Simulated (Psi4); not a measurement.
Energy and gradient calculation of CF3O3S (charge −1)

System: CF3O3S, charge −1, multiplicity 3, SMILES [O-]S(=O)(=O)C(F)(F)F.
Method: HF/def2-SVP, UHF (Psi4 1.11).

The run did not end well. The geometry is that of the parent species in another charge or spin state. The geometry comes from this level: PBE0-D4/def2-TZVPD.

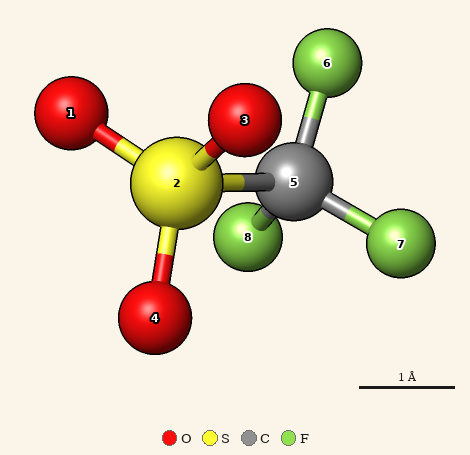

Figure 1. The structure (ball-and-stick view, seen at a tilt; atoms are numbered from 1 in the order of the input).

## The input (cf3o3s.in)
```
memory 2.2 GB

molecule geom {
  -1 3
  O     -0.452120    -1.793850     0.534600
  S      0.514500    -0.855220     0.007850
  O      1.622110    -0.542800     0.884460
  O      0.853150    -1.026290    -1.388190
  C     -0.440870     0.732840    -0.006730
  F     -0.854330     1.079580     1.221330
  F      0.292430     1.753940    -0.474640
  F     -1.534870     0.651830    -0.778680
  units angstrom
  symmetry c1
  no_reorient
  no_com
}

set basis def2-SVP
set reference uhf
set puream true
set e_convergence 1e-09
set d_convergence 1e-06
set scf_type pk
set maxiter 100
set soscf true
set soscf_start_convergence 0.001

e_tot, wfn = gradient("scf", return_wfn=True)
oeprop(wfn, "LOWDIN_CHARGES", "QUADRUPOLE", "WIBERG_LOWDIN_INDICES", title="SCF")
print_variables()
```

Hardware: 1 thread of Intel Xeon (Granite Rapids), 32 GiB of memory available, shared host.

Launched with:
```bash
psi4 -i cf3o3s.in -o cf3o3s.out -n 1
```

## Output
```
Psi4 1.11 release

gradient() will perform analytic gradient computation.

   => Loading Basis Set <=

    Name: DEF2-SVP
    Role: ORBITAL
    Keyword: BASIS

         ---------------------------------------------------------
                                   SCF
                              UHF Reference
                        1 Threads,   2098 MiB Core
         ---------------------------------------------------------

  ==> Geometry <==

    Molecular point group: c1
    Full point group: C1

    Geometry (in Angstrom), charge = -1, multiplicity = 3:

       Center              X                  Y                   Z               Mass
    ------------   -----------------  -----------------  -----------------  -----------------
         O           -0.452120000000    -1.793850000000     0.534600000000    15.994914619570
         S            0.514500000000    -0.855220000000     0.007850000000    31.972071174400
         O            1.622110000000    -0.542800000000     0.884460000000    15.994914619570
         O            0.853150000000    -1.026290000000    -1.388190000000    15.994914619570
         C           -0.440870000000     0.732840000000    -0.006730000000    12.000000000000
         F           -0.854330000000     1.079580000000     1.221330000000    18.998403162730
         F            0.292430000000     1.753940000000    -0.474640000000    18.998403162730
         F           -1.534870000000     0.651830000000    -0.778680000000    18.998403162730

  Running in c1 symmetry.

  Rotational constants: A =      0.09158  B =      0.05275  C =      0.05275 [cm^-1]
  Rotational constants: A =   2745.45568  B =   1581.44159  C =   1581.43763 [MHz]
  Nuclear repulsion =  555.370021778111777

  Charge       = -1
  Multiplicity = 3
  Electrons    = 74
  Nalpha       = 38
  Nbeta        = 36

  ==> Algorithm <==

  SCF Algorithm Type is PK.
  DIIS enabled.
  MOM disabled.
  Fractional occupation disabled.
  Guess Type is SAD.
  Energy threshold   = 1.00e-09
  Density threshold  = 1.00e-06
  Integral threshold = 1.00e-12

  ==> Primary Basis <==

  Basis Set: DEF2-SVP
    Blend: DEF2-SVP
    Number of shells: 50
    Number of basis functions: 116
    Number of Cartesian functions: 124
    Spherical Harmonics?: true
    Max angular momentum: 2

  ==> Integral Setup <==

  Using in-core PK algorithm.
   Calculation information:
      Number of atoms:                   8
      Number of AO shells:              50
      Number of primitives:            102
      Number of atomic orbitals:       124
      Number of basis functions:       116

      Integral cutoff                 1.00e-12
      Number of threads:                 1

  Performing in-core PK
  Using 46056582 doubles for integral storage.
  We computed 652026 shell quartets total.
  Whereas there are 813450 unique shell quartets.

  ==> DiskJK: Disk-Based J/K Matrices <==

    J tasked:                  Yes
    K tasked:                  Yes
    wK tasked:                  No
    Memory [MiB]:             1573
    Schwarz Cutoff:          1E-12

  Minimum eigenvalue in the overlap matrix is 5.1161036116E-03.
  Reciprocal condition number of the overlap matrix is 1.1916167917E-03.
    Using symmetric orthogonalization.

  ==> Pre-Iterations <==

  SCF Guess: Superposition of Atomic Densities via on-the-fly atomic UHF (no occupation information).

   -------------------------
    Irrep   Nso     Nmo
   -------------------------
     A        116     116
   -------------------------
    Total     116     116
   -------------------------

  ==> Iterations <==

                        Total Energy        Delta E     RMS |[F,P]|

   @UHF iter SAD:  -957.40305372449939   -9.57403e+02   0.00000e+00
   @UHF iter   1:  -956.83171859184392    5.71335e-01   8.69841e-03 DIIS/ADIIS
   @UHF iter   2:  -957.00360561214109   -1.71887e-01   7.76343e-03 DIIS/ADIIS
   @UHF iter   3:  -957.29981264397748   -2.96207e-01   6.88459e-04 DIIS/ADIIS
   @UHF iter   4:  -957.30889619434663   -9.08355e-03   3.25164e-04 SOSCF, nmicro=5
   @UHF iter   5:  -957.26421905007260    4.46771e-02   2.02830e-03 SOSCF, nmicro=5
   @UHF iter   6:  -957.32515847581760   -6.09394e-02   9.44317e-04 DIIS/ADIIS
   @UHF iter   7:  -957.31619693380856    8.96154e-03   4.07425e-04 SOSCF, nmicro=5
   @UHF iter   8:  -957.28084713346834    3.53498e-02   1.36189e-03 SOSCF, nmicro=5
   @UHF iter   9:  -957.30603397330242   -2.51868e-02   3.07348e-04 DIIS/ADIIS
[... 81 lines of further cycles ...]
   @UHF iter  91:  -957.31503134872139   -6.31657e-04   1.44550e-04 SOSCF, nmicro=5
   @UHF iter  92:  -957.24995983429972    6.50715e-02   1.88469e-03 SOSCF, nmicro=5
   @UHF iter  93:  -957.26049793939023   -1.05381e-02   1.58534e-03 DIIS/ADIIS
   @UHF iter  94:  -957.31498118297463   -5.44832e-02   1.35025e-04 DIIS/ADIIS
   @UHF iter  95:  -957.31515840240968   -1.77219e-04   1.41579e-04 SOSCF, nmicro=5
   @UHF iter  96:  -957.25715134765926    5.80071e-02   1.77481e-03 SOSCF, nmicro=5
   @UHF iter  97:  -957.27276385235120   -1.56125e-02   1.21073e-03 DIIS/ADIIS
   @UHF iter  98:  -957.31513588183691   -4.23720e-02   1.28769e-04 DIIS/ADIIS
   @UHF iter  99:  -957.31548808747277   -3.52206e-04   1.32588e-04 SOSCF, nmicro=5
   @UHF iter 100:  -957.27142083753483    4.40672e-02   1.34169e-03 SOSCF, nmicro=5

PsiException: Could not converge SCF iterations in 100 iterations.

  Failed to converge.

psi4.driver.p4util.exceptions.SCFConvergenceError: Could not converge SCF iterations in 100 iterations.

Printing out the relevant lines from the Psithon --> Python processed input file:
    core.set_global_option("D_CONVERGENCE", 1e-06)
    core.set_global_option("SCF_TYPE", "pk")
    core.set_global_option("MAXITER", 100)
    core.set_global_option("SOSCF", "true")
    core.set_global_option("SOSCF_START_CONVERGENCE", 0.001)
--> e_tot, wfn = gradient("scf", return_wfn=True)
    oeprop(wfn, "LOWDIN_CHARGES", "QUADRUPOLE", "WIBERG_LOWDIN_INDICES", title="SCF")
    print_variables()

!-------------------------------------------------------!
!                                                       !
!  Could not converge SCF iterations in 100 iterations. !
!                                                       !
!-------------------------------------------------------!

    Psi4 run time: 0:02:02.79
```

## What the run reported

```json
{"quantity": "outcome", "value": "not converged"}
{"quantity": "wall time", "value": "2.1 min"}
{"quantity": "peak memory", "value": "0.53 GiB"}
```

## What went wrong

The run did not converge: “Could not converge SCF iterations in 100 iterations.” Its last values are not results.
